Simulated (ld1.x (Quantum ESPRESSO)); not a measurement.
## Ni: pseudopotential generation

System: nickel (Ni, Z = 28), core [Ar], reference valence 3d7 4s0 4p0 (an ion of charge +3), valence charge 10.
Method: PAW potential, PBE, scalar-relativistic, made with ld1.x (Quantum ESPRESSO) 7.5.

The program's output:
```
     Program LD1 v.7.5
     --------------------------- All-electron run ----------------------------

     Ni
     scalar relativistic calculation

     atomic number is 28.00
     dft =PBE   lsd =0 sic =0 latt =0  beta=0.20 tr2=1.0E-14
     Exchange-correlation= PBE
                           (   1   4   3   4   0   0   0)
     mesh =1195 r(mesh) =  98.77016 a.u. xmin = -7.00 dx = 0.01250
     1 Ry =  13.60569312 eV, c = 137.03599908

     n l     nl                  e(Ry)          e(Ha)          e(eV)
     1 0     1S 1( 2.00)      -606.5502      -303.2751     -8252.5362
     2 0     2S 1( 2.00)       -75.1329       -37.5665     -1022.2353
     2 1     2P 1( 6.00)       -65.0518       -32.5259      -885.0746
     3 0     3S 1( 2.00)       -11.0676        -5.5338      -150.5830
     3 1     3P 1( 6.00)        -8.1368        -4.0684      -110.7069
     3 2     3D 1( 7.00)        -3.4591        -1.7295       -47.0633
     4 0     4S 1( 0.00)        -2.4604        -1.2302       -33.4755
     4 1     4P 1( 0.00)        -1.8705        -0.9352       -25.4493

     final scf error:  7.1E-15 reached in  40 iterations

     Etot =   -3036.363194 Ry,   -1518.181597 Ha,  -41311.825830 eV

     Ekin =    3078.719297 Ry,    1539.359648 Ha,   41888.109963 eV
     Encl =   -7215.364903 Ry,   -3607.682451 Ha,  -98170.040635 eV
     Eh   =    1224.632686 Ry,     612.316343 Ha,   16661.976513 eV
     Exc  =    -124.350274 Ry,     -62.175137 Ha,   -1691.871672 eV

     normalization and overlap integrals

     s(1S/1S) =  1.000000  <r> =   0.0541  <r2> =    0.0039  r(max) =   0.0353
     s(2S/2S) =  1.000000  <r> =   0.2449  <r2> =    0.0708  r(max) =   0.2055
     s(2P/2P) =  1.000000  <r> =   0.2153  <r2> =    0.0569  r(max) =   0.1641
     s(3S/3S) =  1.000000  <r> =   0.7354  <r2> =    0.6236  r(max) =   0.6410
     s(3P/3P) =  1.000000  <r> =   0.7692  <r2> =    0.6960  r(max) =   0.6410
     s(3D/3D) =  1.000000  <r> =   0.8961  <r2> =    1.0188  r(max) =   0.6174
     s(4S/4S) =  1.000000  <r> =   2.1252  <r2> =    5.0952  r(max) =   1.8782
     s(4P/4P) =  1.000000  <r> =   2.4461  <r2> =    6.7734  r(max) =   2.1550

     ------------------------ End of All-electron run ------------------------

     --------------------- Generating PAW atomic setup --------------------

      Generating local potential from pseudized AE potential:
      Matching radius rcloc =   1.4000

      Local pseudo, rcloc= 1.409 Estimated cut-off energy=    11.64 Ry

      Computing core charge for nlcc:

       r > 0.71 : true rho core
      Core charge pseudized with two Bessel functions
      Integrated core pseudo-charge :   9.63
      Wfc-us  4S rcutus= 1.721  Estimated cut-off energy=    14.38 Ry
      Wfc-us  4S rcutus= 1.721  Estimated cut-off energy=    15.60 Ry
      Wfc-us  4P rcutus= 2.102  Estimated cut-off energy=    16.82 Ry
      Wfc-us  4P rcutus= 2.102  Estimated cut-off energy=    21.14 Ry
      Wfc-us  3D rcutus= 1.097  Estimated cut-off energy=    95.82 Ry
      Wfc-us  3D rcutus= 1.097  Estimated cut-off energy=   135.13 Ry

     Required augmentation: PSQ   radius:    0.900000

     Q pseudized with Bessel functions
     Expected ecutrho=     517.2520 due to l1=  2   l2=  2

     Estimated PAW energy = -180.130758 Ryd

     The PAW screened D coefficients
     0.79669     0.81872     0.00000     0.00000     0.00000     0.00000
     0.81872     0.83897     0.00000     0.00000     0.00000     0.00000
     0.00000     0.00000     0.74924     0.83019     0.00000     0.00000
     0.00000     0.00000     0.83019     0.93132     0.00000     0.00000
     0.00000     0.00000     0.00000     0.00000    -4.81146    -3.00155
     0.00000     0.00000     0.00000     0.00000    -3.00155    -1.95353

     The PAW descreened D coefficients (US)
     1.76346     1.96487     0.00000     0.00000     0.00000     0.00000
     1.96487     2.53544     0.00000     0.00000     0.00000     0.00000
     0.00000     0.00000     0.95863     0.99284     0.00000     0.00000
     0.00000     0.00000     0.99284     1.13806     0.00000     0.00000
     0.00000     0.00000     0.00000     0.00000    -0.58784     0.02364
     0.00000     0.00000     0.00000     0.00000     0.02364     0.19554

     ------------------- End of pseudopotential generation -------------------

     --------------------------- All-electron run ----------------------------

     Ni
     scalar relativistic calculation

     atomic number is 28.00
     dft = SLA  PW   PBX  PBC   lsd =0 sic =0 latt =0  beta=0.20 tr2=1.0E-14
     Exchange-correlation=  SLA  PW   PBX  PBC
                           (   1   4   3   4   0   0   0)
     mesh =1195 r(mesh) =  98.77016 a.u. xmin = -7.00 dx = 0.01250
     1 Ry =  13.60569312 eV, c = 137.03599908

     n l     nl                  e(Ry)          e(Ha)          e(eV)
     1 0     1S 1( 2.00)      -606.5502      -303.2751     -8252.5362
     2 0     2S 1( 2.00)       -75.1329       -37.5665     -1022.2353
     2 1     2P 1( 6.00)       -65.0518       -32.5259      -885.0746
     3 0     3S 1( 2.00)       -11.0676        -5.5338      -150.5830
     3 1     3P 1( 6.00)        -8.1368        -4.0684      -110.7069
     3 2     3D 1( 7.00)        -3.4591        -1.7295       -47.0633
     4 0     4S 1( 0.00)        -2.4604        -1.2302       -33.4755
     4 1     4P 1( 0.00)        -1.8705        -0.9352       -25.4493

     final scf error:  7.1E-15 reached in  40 iterations

     Etot =   -3036.363194 Ry,   -1518.181597 Ha,  -41311.825830 eV

     Ekin =    3078.719297 Ry,    1539.359648 Ha,   41888.109963 eV
     Encl =   -7215.364903 Ry,   -3607.682451 Ha,  -98170.040635 eV
     Eh   =    1224.632686 Ry,     612.316343 Ha,   16661.976513 eV
     Exc  =    -124.350274 Ry,     -62.175137 Ha,   -1691.871672 eV

     normalization and overlap integrals

     s(1S/1S) =  1.000000  <r> =   0.0541  <r2> =    0.0039  r(max) =   0.0353
     s(2S/2S) =  1.000000  <r> =   0.2449  <r2> =    0.0708  r(max) =   0.2055
     s(2P/2P) =  1.000000  <r> =   0.2153  <r2> =    0.0569  r(max) =   0.1641
     s(3S/3S) =  1.000000  <r> =   0.7354  <r2> =    0.6236  r(max) =   0.6410
     s(3P/3P) =  1.000000  <r> =   0.7692  <r2> =    0.6960  r(max) =   0.6410
     s(3D/3D) =  1.000000  <r> =   0.8961  <r2> =    1.0188  r(max) =   0.6174
     s(4S/4S) =  1.000000  <r> =   2.1252  <r2> =    5.0952  r(max) =   1.8782
     s(4P/4P) =  1.000000  <r> =   2.4461  <r2> =    6.7734  r(max) =   2.1550

     ------------------------ End of All-electron run ------------------------

     Computing logarithmic derivative in   2.30842
     Computing logarithmic derivative in   2.30842
     Computing the partial wave expansion
     R is outside the sphere for l=    0 j= 0.00
     R is outside the sphere for l=    0 j= 0.00
     R is outside the sphere for l=    1 j= 0.00
     R is outside the sphere for l=    1 j= 0.00
     R is outside the sphere for l=    2 j= 0.00
     R is outside the sphere for l=    2 j= 0.00

     ---------------------- Testing the pseudopotential ----------------------

     Ni
     scalar relativistic calculation

     atomic number is 28.00   valence charge is 10.00
     dft = SLA  PW   PBX  PBC   lsd =0 sic =0 latt =0  beta=0.20 tr2=1.0E-14
     mesh =1195 r(mesh) =  98.77016 xmin = -7.00 dx = 0.01250

     n l     nl             e AE (Ry)        e PS (Ry)    De AE-PS (Ry)
     3 2     3D   1( 7.00)       -3.45909       -3.45911        0.00002
     1 0     4S   1( 0.00)       -2.46040       -2.46041        0.00001
     2 1     4P   1( 0.00)       -1.87049       -1.87050        0.00000

     eps = 8.2E-17  iter =  4

     Etot =   -3036.363194 Ry,   -1518.181597 Ha,  -41311.825830 eV
     Etotps =  -180.130799 Ry,     -90.065399 Ha,   -2450.804370 eV

     Ekin =     140.152091 Ry,      70.076046 Ha,    1906.866346 eV
     Encl =    -246.470034 Ry,    -123.235017 Ha,   -3353.395646 eV
     Ehrt =      50.537391 Ry,      25.268696 Ha,     687.596235 eV
     Ecxc =    -124.350247 Ry,     -62.175124 Ha,   -1691.871305 eV
     (Ecc =     -19.989709 Ry,      -9.994854 Ha,    -271.973844 eV)

     ---------------------- End of pseudopotential test ----------------------
```

Output of the test run (extracts):
```
     ---------------------- Testing the pseudopotential ----------------------

     Ni
     scalar relativistic calculation

     atomic number is 28.00   valence charge is 10.00
     dft =SLA  PW   PBX  PBC   lsd =0 sic =0 latt =0  beta=0.20 tr2=1.0E-14
     mesh =1195 r(mesh) =  98.77016 xmin = -7.00 dx = 0.01250

     n l     nl             e AE (Ry)        e PS (Ry)    De AE-PS (Ry)
     3 2     3D   1( 7.00)       -3.45909       -3.45911        0.00002
     1 0     4S   1( 0.00)       -2.46040       -2.46041        0.00001
     2 1     4P   1( 0.00)       -1.87049       -1.87050        0.00000

     eps = 8.2E-17  iter =  4

     Etot =   -3036.363194 Ry,   -1518.181597 Ha,  -41311.825830 eV
     Etotps =  -180.130799 Ry,     -90.065399 Ha,   -2450.804370 eV

     Ekin =     140.152091 Ry,      70.076046 Ha,    1906.866346 eV
     Encl =    -246.470034 Ry,    -123.235017 Ha,   -3353.395646 eV
     Ehrt =      50.537391 Ry,      25.268696 Ha,     687.596235 eV
     Ecxc =    -124.350247 Ry,     -62.175124 Ha,   -1691.871305 eV
     (Ecc =     -19.989709 Ry,      -9.994854 Ha,    -271.973844 eV)

     ---------------------- End of pseudopotential test ----------------------
```

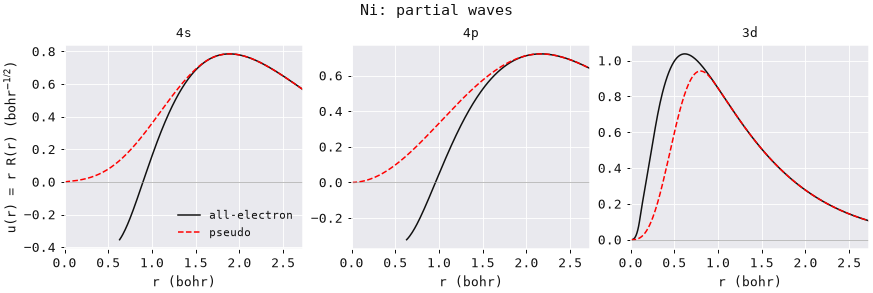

Fig. 1: Pseudo-waves (dashed) against the all-electron radial functions (solid). The innermost oscillations of some all-electron curves aren't drawn. Reference configuration 3d7 4s0 4p0.

- Matching radii: 4s at 1.70 bohr; 4p at 2.10 bohr; 3d at 1.10 bohr. The curves merge smoothly, so the plot gives these only roughly.
- Nodes of the pseudo-waves: 4s has no node; 4p has no node; 3d has no node. The potential isn't sound: its ghost test gives ghost state below the valence levels: s at -80.8 eV.

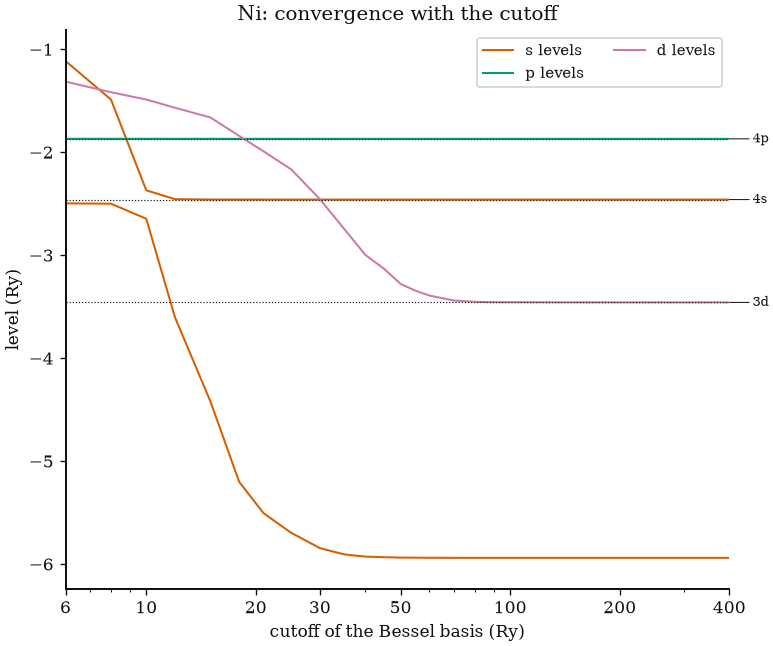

Fig. 2: The pseudo-atom Hamiltonian at the reference potential is diagonalised in spherical Bessel functions (20 bohr box) up to the cutoff. Curves: the lowest levels of each channel that holds a bound state. Dotted lines: the all-electron valence levels.

- Ghost states: ghost state below the valence levels: s at -80.8 eV. A ghost is a state of the pseudo-atom that lies below a valence level of its channel, or is bound in a channel without one, and matches no all-electron valence level; bound levels above the valence ones can be real empty states. In Ry: s -5.94.
- All-electron valence levels: 4s: -2.46 Ry; 4p: -1.87 Ry; 3d: -3.5 Ry.
- Onset of the ghost: the lowest s curve lies clearly below the lowest valence level of its channel from about 10 Ry on and ends at -5.94 Ry.

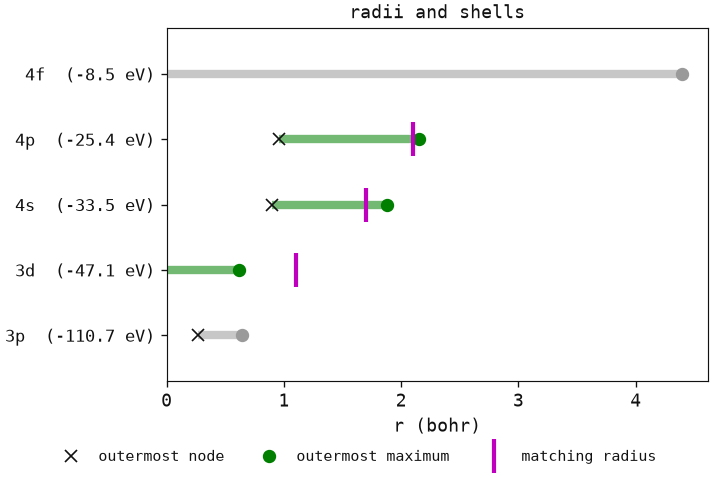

Fig. 3: Outer shells of the all-electron reference atom: each bar runs from the outermost node (or the nucleus) to the outermost maximum of u(r); the tick is the radius chosen for the pseudo-wave. Shells without a tick have no pseudo-wave of their own. Levels, nodes and maxima are from ld1.x, scalar-relativistic.

- Radii against the shells: 3d: 1.10 bohr, outside the maximum; 4s: 1.70 bohr, between node and maximum; 4p: 2.10 bohr, between node and maximum.

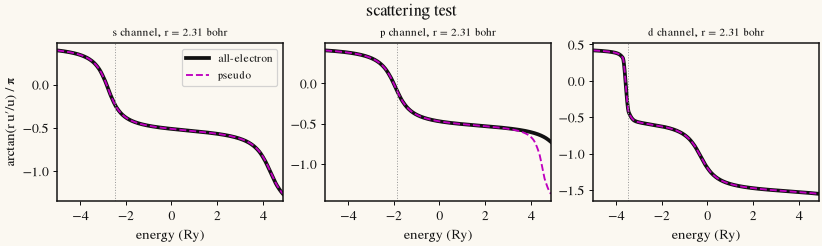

Fig. 4: Unwrapped phase arctan(r u′/u) in units of π against energy, all-electron (solid) and pseudo (dashed); the pseudo phase is matched to the all-electron one at the reference energy. Here u = r R(r). A near-vertical step is a level narrower than the spacing of the points behind the curves. The dotted line marks the reference energy of the channel.

- Range over which the phases agree within 0.05 rad: s: over the whole range drawn; p: up to about 3.5 Ry; d: over the whole range drawn.
- Ghost states: Going away from the reference energies, the phases part by more than π/2 in: p at about 4.6 Ry (above its reference energy, pseudo phase lower). Such a step is either a state that only one of the two atoms has or an ordinary level shifted in energy. The separate test gives: ghost state below the valence levels: s at -80.8 eV. The bound ghosts lie below the range of the plot.

Input file:
```
 &input
   title='Ni', zed=28., rel=1, dft='PBE', iswitch=3,
   config='[Ar] 3d7 4s0 4p0',
   nld=3, rlderiv=2.30, eminld=-5.0, emaxld=5.0, deld=0.02
 /
 &inputp
   pseudotype=3, lpaw=.true., tm=.true., lloc=-1, rcloc=1.40,
   nlcc=.true., new_core_ps=.true., rcore=0.70,
   which_augfun='PSQ', rmatch_augfun=0.90,
   file_pseudopw='Ni.UPF', file_wfcaegen='ae.wfc', file_wfcncgen='nc.wfc', file_beta='beta', file_chi='chi', file_wfcusgen='us.wfc'
 /
6
4S  1  0   0.00   0.00  1.40  1.70  0.0
4S  1  0   0.00  -1.50  1.40  1.70  0.0
4P  2  1   0.00   0.00  1.65  2.10  0.0
4P  2  1   0.00   0.20  1.65  2.10  0.0
3D  3  2   7.00   0.00  0.90  1.10  0.0
3D  3  2   0.00  -0.30  0.90  1.10  0.0
 &test
   configts(1)='3d7 4s0 4p0'
 /
```

Input of the test run:
```
 &input
   title='Ni', zed=28., rel=1, dft='PBE', iswitch=2,
   config='[Ar] 3d7 4s0 4p0'
 /
 &test
   file_pseudo='Ni.UPF', nconf=8,
   configts(1)='3d7 4s0 4p0',
   configts(2)='3d8 4s2 4p0',
   configts(3)='3d8 4s1 4p0',
   configts(4)='3d8 4s0 4p0',
   configts(5)='3d8 4s0 4p2',
   configts(6)='3d9 4s0 4p0',
   configts(7)='3d8 4s1.5 4p0',
   configts(8)='3d6 4s0 4p0'
 /
```

Launched with:
```bash
ld1.x < Ni.in > Ni.out
```

Results in brief:

- outcome: generated, with a ghost state
- cutoffs needed: 100 Ry and 160 Ry (the cutoffs, on a coarse ladder, from which the occupation-weighted sum of valence levels, in a spherical-Bessel basis at the reference potential, stays within 10 and 1 mRy of its value at 400 Ry); ghost states and empty shells don't enter this sum
- ghost test: ghost state below the valence levels: s at -80.8 eV (spherical-Bessel basis up to 400 Ry, 20 bohr box)
- configuration tests: test run stopped at test 1 of 7 (negative rho)
- lowest eigenvalue of the overlap operator S in a Bessel basis (separate test): 0.54 (p channel)
- density cutoff estimated by the generator: 517 Ry
- range over which the phases arctan(r u′/u) at the test radius agree within 0.05 rad (a looser test near the poles than one of phase shifts): s: over the whole range computed; p: up to about 3.5 Ry; d: over the whole range computed
- hardware: 1 CPU thread, shared host
- wall time: 1.8 s

Notes:

The potential has a bound ghost state, so it can't be used as it stands.
